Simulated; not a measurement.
# IrF4: a trial structure relaxed

Where does this trial cell of IrF4 go when cell and atoms are let free?

Method: DFT PBE, scalar-relativistic, plane waves, PAW.

1 further run of the same task is left out (it didn't finish).

**1. The system as given**

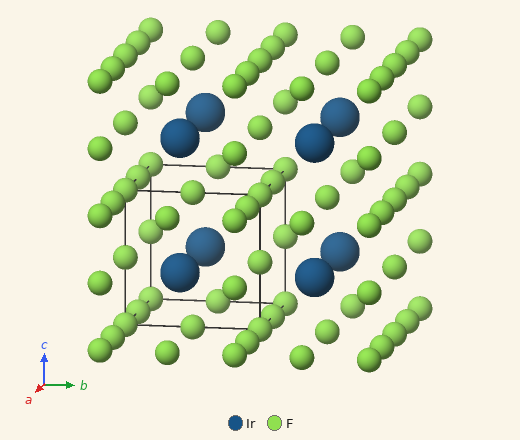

Start, viewed slightly off an axis; iridium blue, fluorine green. 2×2×2 cells are drawn. Atoms on the faces are drawn again on the opposite ones.

Coordinates:

```
Ir F
1.0
     4.06989    0.00000    0.00000
     0.00000    4.06989    0.00000
     0.00000    0.00000    4.06989
Ir F
1 4
Direct
  0.50000 0.50000 0.50000
  0.00000 0.00000 0.00000
  0.50000 0.00000 0.00000
  0.00000 0.50000 0.00000
  0.00000 0.00000 0.50000
```

The cell is invented: random cell by space group and Wyckoff sites (Pm-3m, No. 221). Lengths come from tabulated atomic sizes and are only a guess.

**2. Probe: one point on a coarse mesh**

input.yaml

```yaml
crystal:
  lattice:
    - [4.06989149, 0.0, 0.0]
    - [0.0, 4.06989149, 0.0]
    - [0.0, 0.0, 4.06989149]
  atoms:
    - { symbol: Ir, position: [0.5, 0.5, 0.5], spin: 1.0 }
    - { symbol: F, position: [0.0, 0.0, 0.0] }
    - { symbol: F, position: [0.5, 0.0, 0.0] }
    - { symbol: F, position: [0.0, 0.5, 0.0] }
    - { symbol: F, position: [0.0, 0.0, 0.5] }
basis:
  ecutwfc: 420
kpoints:
  mp_grid: { grid: [4, 4, 4] }
hamiltonian:
  xc: pbe
scf:
  occupations: { method: gaussian, width: 0.1 }
  lower_state_search: "off"
output:
  forces: true
  stress: true
  eigenvalues: true
  populations: true
magnetization:
  spin_polarized: true
```

Started as:

```
$ dft run input.yaml --threads 1 --pin off --max-ram 2048MiB --backend cpu --events-out ev --progress --plain --runs-dir out
```

What it wrote (excerpt; [...] marks lines left out):

```text
Warning: RAYON_NUM_THREADS=1 ignored (pool sized by the plan → 1); use --threads N
[...]
Pseudopotentials: kind: paw
Pseudopotential: Ir, paw, valence charge 17, recommended cutoff 420 eV (normal), Ir.paw
Pseudopotential: F, paw, valence charge 7, recommended cutoff 420 eV (normal), F.paw
Functional definition: PBE
[...]
Crystal: 5 atoms, lattice volume = 67.414 Å³
Basis set: ecut = 420 eV, 1357 PW (Γ), exchange–correlation on 60×60×60 points (8 copies of the dense FFT grid, shifted against one another)
Bands: 28, of which v1, the nominal top of the filled ones, is band 23 counted from 1 (22 counted from 0)
Symmetry: 48 space group operations
Space group: Pm-3m (ITA 221), of the structure as read, at distance tolerance 4.1e-5 Å
Magnetic group: BNS 221.92 (UNI 1594), of the structure as read, at distance tolerance 4.1e-5 Å
k-points: 10 of 64
[...]
Starting moments: Σ|m| = 1 μB on 1 of 5 sites
[...]
SCF iter   1: F=—  HF=-15169.173774 eV  |F-HF|=—  |Δ(HF+E_count)|=         —  Δρ=1.91e-1 (↑1.61e-1 ↓1.91e-1)  dr2=1.26e2  dr2_m=4.66e-1  M=0.102 μB ∫|m|=0.109 μB  β_m=0.30  ethr=3.10e-3  ⟨swp⟩=5.0  Hψ=2036  notcnv=0
[...]
spin=Collinear: Kerker preconditioning applied to the charge; magnetization (m = ρ↑ − ρ↓) channel mixes plain (no charge-response kernel on spin).
[...]
SCF converged after 20 iterations
Magnetization: 3.5313 μB (24.2656 up, 20.7344 down)
Absolute magnetization: 3.5450 μB (∫|ρ↑−ρ↓|, with the PAW one-centre terms)
Spin contamination: 0.0063 ħ² per cell (⟨S²⟩ above its minimum at these occupations)
Per-site moments (μB) at R_I (Å): [(2.5068982420212533, 1.187112246899874), (0.2404265664218717, 0.8394151198124999), (0.17718635283498127, 0.8394151198124999), (0.17718635283498144, 0.8394151198124999), (0.17718635283498166, 0.8394151198124999)]
Free energy (F): -15153.874126 eV
[...]
E sigma→0 (E₀):  -15153.859637 eV
Entropy (-TS):   -0.028978 eV (-5.796 meV/atom)
Fermi energy:    4.937205 eV
[...]
--- Forces (eV/Å), atoms counted from 1 ---
  atom   1  Ir     0.00000000    -0.00000000    -0.00000000
  atom   2  F     -0.00000000    -0.00000000     0.00000000
  atom   3  F      0.00000000    -0.00000000    -0.00000000
  atom   4  F      0.00000000    -0.00000000    -0.00000000
  atom   5  F      0.00000000    -0.00000000    -0.00000000
[...]
--- Stress (GPa, compression-positive) ---
       -4.489803       0.000000       0.000000
        0.000000      -4.489803       0.000000
       -0.000000      -0.000000      -4.489803
  P = ⅓ Tr σ = -4.4898 GPa (-44.898 kbar)
--- Band table (eV; the first three rows and the last of 20) ---
[... band rows left out ...]
[...]
--- Löwdin populations: 5 sites ---
  site symbol       q [e]    m [muB]
     0     Ir     15.7248     2.7361
     1      F      7.0471     0.2408
     2      F      7.3777     0.1818
     3      F      7.3777     0.1818
     4      F      7.3777     0.1818
  spilling = 0.002111 (of n_electrons = 45.000000)
```

Wall time 9.3 s (1 thread of Arm Neoverse N1, shared host); peak memory 0.33 GiB.

Site by site:

```
atom  moment in the atom's sphere (μB)  Löwdin electrons
 Ir1                              2.51             15.72
  F2                              0.24              7.05
  F3                              0.18              7.38
  F4                              0.18              7.38
  F5                              0.18              7.38
```

The probe gives pressure -4.5 GPa, largest force 0.00 eV/Å, gap on this mesh none (metal). A guess like this is first relaxed loosely on the coarse mesh.

**3. Rough relaxation on the coarse mesh**

input.yaml, as its differences from that of step 2:

```diff
@@ -27 +27,6 @@
   spin_polarized: true
+relax:
+  adjacent_minimum: "off"
+  f_tol: 0.04
+  max_steps: 70
+  cell: { stress_tol: 0.4 }
```

Started as:

```
$ dft run input.yaml --threads 1 --pin off --max-ram 2048MiB --backend cpu --events-out ev --progress --plain --runs-dir out
```

What it wrote:

```text
Warning: RAYON_NUM_THREADS=1 ignored (pool sized by the plan → 1); use --threads N
Engine: dft, aarch64-unknown-linux-gnu
[... 4 set-up lines as earlier in the session ...]
  parameter kappa = 0.804
  parameter beta = 0.06672455060314922
  exchange = pbe_x(kappa = kappa, mu = beta*pi^2/3)
  correlation = pbe_c(beta = beta)
Crystal: 5 atoms, lattice volume = 67.414 Å³
Basis set: ecut = 420 eV, 1357 PW (Γ), exchange–correlation on 60×60×60 points (8 copies of the dense FFT grid, shifted against one another)
Bands: 28, of which v1, the nominal top of the filled ones, is band 23 counted from 1 (22 counted from 0)
[... 2 set-up lines as earlier in the session ...]
Magnetic group: BNS 221.92 (UNI 1594), of the structure as read, at distance tolerance 4.1e-5 Å
k-points: 10 of 64
Non-local potential: Ir, projectors of the file, l = 0: 3, l = 1: 2, l = 2: 2, l = 3: 1
Non-local potential: F, projectors of the file, l = 0: 2, l = 1: 2, l = 2: 1
PAW form: soft (Blöchl's): semilocal exchange-correlation on the pseudo side does not see the compensation charge
PAW one-centre angular grid: Ir, 590 points (default); XC on 64 Gauss nodes
PAW one-centre angular grid: F, 110 points (default); XC on 64 Gauss nodes
Starting moments: Σ|m| = 1 μB on 1 of 5 sites
Initial wavefunctions: pseudopotential atomic-orbital guess
Functional: x = pbe(κ = 0.804, μ = 0.2195149727645171), c = pbe(β = 0.06672455060314922)
SCF iter   1: F=—  HF=-15169.173774 eV  |F-HF|=—  |Δ(HF+E_count)|=         —  Δρ=1.91e-1 (↑1.61e-1 ↓1.91e-1)  dr2=1.26e2  dr2_m=4.66e-1  M=0.102 μB ∫|m|=0.109 μB  β_m=0.30  ethr=3.10e-3  ⟨swp⟩=5.0  Hψ=2036  notcnv=0
preconditioner: auto → Kerker (q_TF=auto, 2.551 Å⁻¹)  [metal: Δε(μ)=0.019 eV  Ē_g=10.365 eV  σ=0.100 eV  W_gap=0.10  n_scr=18 (ndim 8)  ℏωp=27.5 eV  f_vac=0.000  D(μ)=6.45/eV (n_scr^D=80)]
spin=Collinear: Kerker preconditioning applied to the charge; magnetization (m = ρ↑ − ρ↓) channel mixes plain (no charge-response kernel on spin).
SCF iter   2: F=—  HF=-15154.752964 eV  |F-HF|=—  |Δ(HF+E_count)|=    1.44e1  Δρ=8.26e-2 (↑7.82e-2 ↓8.26e-2)  dr2=1.04e1  dr2_m=4.29e-1  M=2.065 μB ∫|m|=2.065 μB  β_m=1.00  ethr=3.10e-3  ⟨swp⟩=3.5  Hψ=1629  notcnv=0  defer=18
SCF iter   3: F=—  HF=-15153.551415 eV  |F-HF|=—  |Δ(HF+E_count)|=    1.20e0  Δρ=4.42e-2 (↑4.24e-2 ↓4.42e-2)  dr2=1.94e0  dr2_m=6.00e-1  M=3.504 μB ∫|m|=3.504 μB  β_m=1.00  ethr=3.10e-3  ⟨swp⟩=2.8  Hψ=1225  notcnv=0  defer=2
SCF iter   4: F=—  HF=-15153.644072 eV  |F-HF|=—  |Δ(HF+E_count)|=   9.27e-2  Δρ=3.13e-2 (↑1.29e-2 ↓3.13e-2)  dr2=5.47e-1  dr2_m=1.91e-1  M=3.414 μB ∫|m|=3.418 μB  β_m=0.30  ethr=3.10e-3  ⟨swp⟩=2.3  Hψ=935  notcnv=0  defer=10
SCF iter   5: F=—  HF=-15153.841754 eV  |F-HF|=—  |Δ(HF+E_count)|=   1.98e-1  Δρ=2.91e-2 (↑1.13e-2 ↓2.91e-2)  dr2=1.52e0  dr2_m=7.48e-2  M=3.531 μB ∫|m|=3.542 μB  β_m=1.00  ethr=1.22e-3  ⟨swp⟩=2.0  Hψ=818  notcnv=0  defer=10
SCF iter   6: F=—  HF=-15153.795566 eV  |F-HF|=—  |Δ(HF+E_count)|=   4.62e-2  Δρ=1.48e-2 (↑1.48e-2 ↓1.10e-2)  dr2=5.99e-1  dr2_m=1.20e-2  M=3.531 μB ∫|m|=3.537 μB  β_m=0.30  ethr=1.22e-3  ⟨swp⟩=2.7  Hψ=1002  notcnv=0  defer=8
SCF iter   7: F=—  HF=-15153.966651 eV  |F-HF|=—  |Δ(HF+E_count)|=   1.71e-1  Δρ=6.29e-2 (↑7.15e-3 ↓6.29e-2)  dr2=4.28e0  dr2_m=6.21e-1  M=3.217 μB ∫|m|=3.226 μB  β_m=0.30  ethr=1.22e-3  ⟨swp⟩=2.0  Hψ=678  notcnv=0  defer=7
SCF iter   8: F=—  HF=-15153.838736 eV  |F-HF|=—  |Δ(HF+E_count)|=   1.28e-1  Δρ=1.20e-2 (↑5.31e-3 ↓1.20e-2)  dr2=2.78e-2  dr2_m=3.94e-2  M=3.531 μB ∫|m|=3.539 μB  β_m=1.00  ethr=1.22e-3  ⟨swp⟩=2.1  Hψ=799  notcnv=0  defer=7
SCF iter   9: F=—  HF=-15153.868120 eV  |F-HF|=—  |Δ(HF+E_count)|=   2.94e-2  Δρ=1.20e-2 (↑1.68e-3 ↓1.20e-2)  dr2=1.76e-1  dr2_m=1.82e-2  M=3.531 μB ∫|m|=3.542 μB  β_m=0.30  ethr=6.18e-5  ⟨swp⟩=2.1  Hψ=1070  notcnv=0  defer=7
SCF iter  10: F=—  HF=-15153.876802 eV  |F-HF|=—  |Δ(HF+E_count)|=   8.68e-3  Δρ=1.19e-2 (↑2.69e-3 ↓1.19e-2)  dr2=2.11e-1  dr2_m=1.35e-2  M=3.531 μB ∫|m|=3.544 μB  β_m=0.30  ethr=6.18e-5  ⟨swp⟩=1.0  Hψ=570  notcnv=0  defer=7
Mixer restart at iter 10: flushing history
spin-set hold released at iteration 10 (site moments contracting): the magnetisation degrees of freedom join the quasi-Newton model from the next iteration; the mixer history was flushed
SCF iter  11: F=—  HF=-15153.877148 eV  |F-HF|=—  |Δ(HF+E_count)|=   3.46e-4  Δρ=1.49e-2 (↑2.29e-3 ↓1.49e-2)  dr2=1.87e-1  dr2_m=3.70e-2  M=3.531 μB ∫|m|=3.546 μB  β_m=0.20  ethr=6.18e-5  ⟨swp⟩=2.0  Hψ=928  notcnv=0  defer=7
SCF iter  12: F=—  HF=-15153.869867 eV  |F-HF|=—  |Δ(HF+E_count)|=   7.28e-3  Δρ=3.44e-3 (↑1.75e-3 ↓3.44e-3)  dr2=3.45e-3  dr2_m=2.26e-3  M=3.531 μB ∫|m|=3.544 μB  β_m=0.41  ethr=6.18e-5  ⟨swp⟩=1.1  Hψ=713  notcnv=0  defer=5
SCF iter  13: F=—  HF=-15153.872997 eV  |F-HF|=—  |Δ(HF+E_count)|=   3.13e-3  Δρ=2.28e-3 (↑9.56e-4 ↓2.28e-3)  dr2=2.07e-3  dr2_m=1.21e-3  M=3.531 μB ∫|m|=3.545 μB  β_m=0.70  ethr=7.66e-6  ⟨swp⟩=1.8  Hψ=875  notcnv=0  defer=5
SCF iter  14: F=—  HF=-15153.874099 eV  |F-HF|=—  |Δ(HF+E_count)|=   1.10e-3  Δρ=1.32e-3 (↑2.20e-4 ↓1.32e-3)  dr2=1.56e-3  dr2_m=2.67e-4  M=3.531 μB ∫|m|=3.545 μB  β_m=0.85  ethr=4.60e-6  ⟨swp⟩=2.9  Hψ=1020  notcnv=0  defer=5
SCF iter  15: F=—  HF=-15153.874093 eV  |F-HF|=—  |Δ(HF+E_count)|=   5.37e-6  Δρ=2.14e-4 (↑1.17e-4 ↓2.14e-4)  dr2=5.09e-5  dr2_m=2.71e-6  M=3.531 μB ∫|m|=3.545 μB  β_m=0.76  ethr=3.47e-6  ⟨swp⟩=1.0  Hψ=546  notcnv=0  defer=5
SCF iter  16: F=—  HF=-15153.874126 eV  |F-HF|=—  |Δ(HF+E_count)|=   3.31e-5  Δρ=1.58e-4 (↑9.46e-5 ↓1.58e-4)  dr2=3.30e-5  dr2_m=1.35e-6  M=3.531 μB ∫|m|=3.545 μB  β_m=0.62  ethr=1.13e-7  ⟨swp⟩=2.1  Hψ=860  notcnv=0  defer=5
SCF iter  17: F=—  HF=-15153.874125 eV  |F-HF|=—  |Δ(HF+E_count)|=   1.20e-6  Δρ=7.09e-5 (↑3.23e-5 ↓7.09e-5)  dr2=6.27e-6  dr2_m=5.15e-7  M=3.531 μB ∫|m|=3.545 μB  β_m=0.81  ethr=7.33e-8  ⟨swp⟩=1.0  Hψ=546  notcnv=0  defer=5
SCF iter  18: F=—  HF=-15153.874126 eV  |F-HF|=—  |Δ(HF+E_count)|=   6.59e-7  Δρ=2.05e-5 (↑5.17e-6 ↓2.05e-5)  dr2=1.68e-7  dr2_m=5.33e-8  M=3.531 μB ∫|m|=3.545 μB  β_m=0.90  ethr=1.39e-8  ⟨swp⟩=1.7  Hψ=612  notcnv=0  defer=5
SCF iter  19: F=—  HF=-15153.874126 eV  |F-HF|=—  |Δ(HF+E_count)|=   1.19e-7  Δρ=1.51e-5 (↑1.06e-6 ↓1.51e-5)  dr2=1.98e-7  dr2_m=3.45e-8  M=3.531 μB ∫|m|=3.545 μB  β_m=0.90  ethr=2.22e-10  ⟨swp⟩=6.2  Hψ=2112  notcnv=0
iter 20 did not close the SCF: its close was put off until two iterations running show no level that it waits for move by more than its bar (scf_convergence_deferred on its scf_iter line)
SCF iter  20: F=-15153.874126 eV  HF=-15153.874126 eV  |F-HF|=8.77e-10  |Δ(HF+E_count)|=   5.76e-9  Δρ=1.47e-6 (↑3.52e-7 ↓1.47e-6)  dr2=1.43e-9  dr2_m=2.94e-10  M=3.531 μB ∫|m|=3.545 μB  β_m=0.95  ethr=2.22e-10  ⟨swp⟩=2.0  Hψ=1630  notcnv=0
SCF iter  21: F=-15153.874126 eV  HF=-15153.874126 eV  |F-HF|=1.86e-10  |Δ(HF+E_count)|=  1.60e-10  Δρ=3.99e-7 (↑8.57e-8 ↓3.99e-7)  dr2=1.99e-10  dr2_m=2.03e-11  M=3.531 μB ∫|m|=3.545 μB  ethr=3.17e-12  ⟨swp⟩=1.0  Hψ=1528  notcnv=0
SCF 1 converged in 21 iterations: F = -15153.874126 eV  dr2 = 1.99e-10
relax step   1: F+E_penalty+E_count = -15153.87412595 eV  Δ(F+E_penalty+E_count) = +0.000e0 eV  max|allowed force component| = 1.154e-29 eV/Å  Δτ_max = 0.0000 Å  P = -4.490 GPa  Ω = 67.414 Å³  (21 SCF iters, dr2 threshold 1.00e-7 eV, accepted)
[... 22 lines left out ...]
relax step   2: F+E_penalty+E_count = -15153.95802016 eV  Δ(F+E_penalty+E_count) = -8.389e-2 eV  max|allowed force component| = 1.595e-29 eV/Å  Δτ_max = 0.0000 Å  P = +0.070 GPa  Ω = 63.106 Å³  energy of the carried Pulay correction = +2.117e-2 eV  (12 SCF iters, dr2 threshold 5.00e-7 eV, accepted)
[... 13 lines left out ...]
relax step   3: F+E_penalty+E_count = -15153.94353151 eV  Δ(F+E_penalty+E_count) = +1.449e-2 eV  max|allowed force component| = 4.944e-30 eV/Å  Δτ_max = 0.0000 Å  P = -0.422 GPa  Ω = 63.106 Å³  stress off target by 4.22e-1 GPa  SCF on the basis re-selected at this cell (its energy is not comparable with the rows above)  (7 SCF iters)
[... 15 lines left out ...]
relax step   4: F+E_penalty+E_count = -15153.94584203 eV  Δ(F+E_penalty+E_count) = -2.311e-3 eV  max|allowed force component| = 9.966e-30 eV/Å  Δτ_max = 0.0000 Å  P = +0.054 GPa  Ω = 62.734 Å³  energy of the carried Pulay correction = +1.881e-3 eV  (8 SCF iters, dr2 threshold 4.45e-7 eV, accepted)
[... 10 lines left out ...]
relax step   5: F+E_penalty+E_count = -15153.94405480 eV  Δ(F+E_penalty+E_count) = +1.787e-3 eV  max|allowed force component| = 6.258e-30 eV/Å  Δτ_max = 0.0000 Å  P = +0.021 GPa  Ω = 62.734 Å³  stress off target by 2.05e-2 GPa  SCF on the basis re-selected at this cell (its energy is not comparable with the rows above)  (6 SCF iters)
basis re-selected at this cell: Δ(F+E_penalty+E_count) = +1.787e-3 eV, ΔP = -0.033 GPa vs the last step (what re-selecting the basis moved, of the pressure what is left beyond the Pulay correction that the steps carried, after the strain that the cell walked since its last selection, with what the two solves' SCF thresholds leave and, on support functions, any second-order correction that the steps lacked; it is no measure of the basis error at this ecutwfc). This SCF's stress stands 2.05e-2 GPa from its target on what of the cell is left free (relax.cell.stress_tol is 4.00e-1 GPa) and its largest allowed force component is 6.26e-30 eV/Å (relax.f_tol is 4.00e-2 eV/Å): within both
SCF converged after 6 iterations
Magnetization: 3.5313 μB (24.2656 up, 20.7344 down)
Absolute magnetization: 3.5445 μB (∫|ρ↑−ρ↓|, with the PAW one-centre terms)
Spin contamination: 0.0056 ħ² per cell (⟨S²⟩ above its minimum at these occupations)
Per-site moments (μB) at R_I (Å): [(2.4802126536577305, 1.1589811385771018), (0.23648681896902252, 0.8195234223551744), (0.17986874967447883, 0.8195234223551744), (0.17986874967447888, 0.8195234223551744), (0.179868749674479, 0.8195234223551744)]
Free energy (F): -15153.944055 eV
Harris-Foulkes:  -15153.944055 eV  (|F-HF|=8.73e-11)
Internal energy: -15153.913923 eV  (E = F + TS)
E sigma→0 (E₀):  -15153.928989 eV
Entropy (-TS):   -0.030132 eV (-6.026 meV/atom)
Fermi energy:    6.021863 eV
--- Per-component energies (eV) ---
  E_band       = -457.009962
  E_kinetic    = 1432.833687
  E_local      = -3734.762360  (includes V_loc(G=0)·N_el)
  E_nonlocal   = 370.533686
  E_hartree    = 1330.460664
  E_xc         = -576.505466
  E_vxc        = -694.596524  (∫ρ·V_xc dr)
  E_paw        = -10022.124476  (= ΣΔE_a)
  E_vpaw       = -491.947970  (= ΣTr[D̂ρ^β])
  E_aug_tail   = 0.008262  (compensation charges beyond the density's cutoff)
  E_ewald      = -3954.357920
  E_smearing   = -0.030132  (= −TS)
  E_closure    = -0.000000  (closes the sum)
  Σ components = -15153.944055   (vs F -15153.944055, Δ=0.00e0)
--- Forces (eV/Å), atoms counted from 1 ---
  atom   1  Ir     0.00000000    -0.00000000     0.00000000
  atom   2  F     -0.00000000     0.00000000     0.00000000
  atom   3  F     -0.00000000    -0.00000000     0.00000000
  atom   4  F     -0.00000000    -0.00000000    -0.00000000
  atom   5  F     -0.00000000     0.00000000    -0.00000000
  max |Σ_I F_I| component: 7.36e-30 eV/Å
--- Stress (GPa, compression-positive) ---
        0.020522      -0.000000      -0.000000
       -0.000000       0.020522      -0.000000
       -0.000000      -0.000000       0.020522
  P = ⅓ Tr σ = 0.0205 GPa (0.205 kbar)
--- Band table (eV; the first three rows and the last of 20) ---
  k-point 0 ↑: bands = ["-86.4367", "-43.4710", "-43.4710", "-43.4710", "-17.6736", "-15.4333", "-15.4333", "-14.1414", "-0.1663", "-0.1663", "-0.1663", "3.1955", "3.1955", "3.1955", "3.2356", "3.2356", "3.2356", "3.8040", "3.8040", "3.8040", "3.9562", "3.9562", "5.3252", "6.4577", "6.4577", "6.4577", "17.3006", "17.3006"]
[... 3 lines left out ...]
--- Relaxed structure (3 steps of the walk, 3 accepted, 2 SCFs on fresh bases) ---
  F+E_penalty+E_count = -15153.94405480 eV   max|allowed force component| = 6.258e-30 eV/Å   (the final SCF, on the basis selected at the relaxed cell)
  cell:  # Å, volume = 62.7339 Å³
    - [3.9734468962675122, 1.5006204150017212e-33, -6.419766481290786e-34]
    - [1.5006204150017212e-33, 3.9734468962675122, -1.2839532962581572e-34]
    - [-3.851859888774472e-34, -1.2839532962581572e-34, 3.9734468962675122]
  atoms:
    - { symbol: Ir, position: [0.5, 0.5, 0.5] }
    - { symbol: F, position: [6.40810729090701e-36, -2.695718209774199e-38, 3.450519310468868e-37] }
    - { symbol: F, position: [0.5, 9.627565041868106e-38, 3.4505193105048165e-37] }
    - { symbol: F, position: [7.393969951044242e-36, 0.5, 1.0844489261517135e-36] }
    - { symbol: F, position: [8.872763941252089e-36, -3.107777995046027e-36, 0.5] }
--- Löwdin populations: 5 sites ---
  site symbol       q [e]    m [muB]
     0     Ir     15.7282     2.7296
     1      F      7.0407     0.2377
     2      F      7.3777     0.1851
     3      F      7.3777     0.1851
     4      F      7.3777     0.1851
  spilling = 0.002180 (of n_electrons = 45.000000)
```

Run time: 28 s. Hardware: 1 thread of Arm Neoverse N1, shared host; peak memory 0.35 GiB.

Step by step:

| step | E - E(step 1) (eV/cell) | largest force component (eV/Å) | pressure (GPa) | volume (Å³) |
| --- | --- | --- | --- | --- |
| 1 | 0.0000 | 0.0000 | -4.49 | 67.41 |
| 2 | -0.0839 | 0.0000 | 0.07 | 63.11 |
| 3 | -0.0694 | 0.0000 | -0.42 | 63.11 |
| 4 | -0.0717 | 0.0000 | 0.05 | 62.73 |
| 5 | -0.0699 | 0.0000 | 0.02 | 62.73 |

Step 1 is the start. Steps 3, 5 each repeat the geometry before them on a plane-wave basis chosen anew, so the energy can jump there without any move.

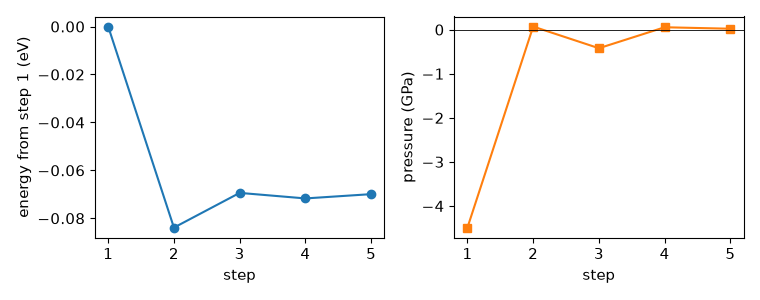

Energy and pressure along the relaxation.

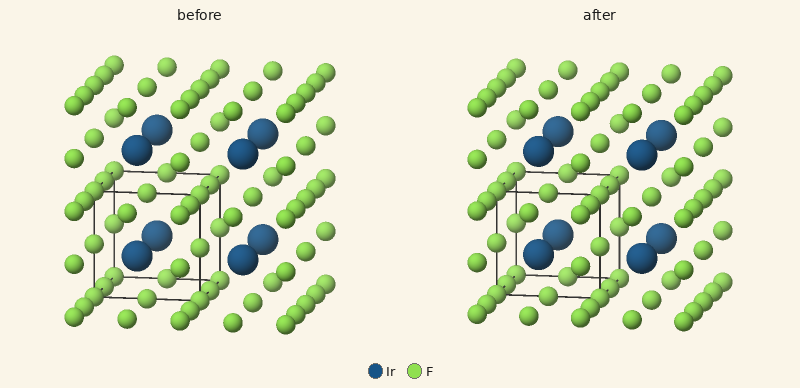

The structure before (left) and after (right) the relaxation, drawn at the same scale.

|  | before | after | change |
| --- | --- | --- | --- |
| a (Å) | 4.070 | 3.973 | -2.4 % |
| b (Å) | 4.070 | 3.973 | -2.4 % |
| c (Å) | 4.070 | 3.973 | -2.4 % |
| volume (Å³/atom) | 13.48 | 12.55 | -6.9 % |
| shortest distance (Å) | 2.035 | 1.987 | -2.4 % |
| space group (0.01 Å) | Pm-3m | Pm-3m | same |

Forces and stress were held to the start's 48 operations: a distortion of lower symmetry was not tested.

Per atom:

```
atom  moment in the atom's sphere (μB)  Löwdin electrons
 Ir1                              2.48             15.73
  F2                              0.24              7.04
  F3                              0.18              7.38
  F4                              0.18              7.38
  F5                              0.18              7.38
```

[end of part 1 of 2]
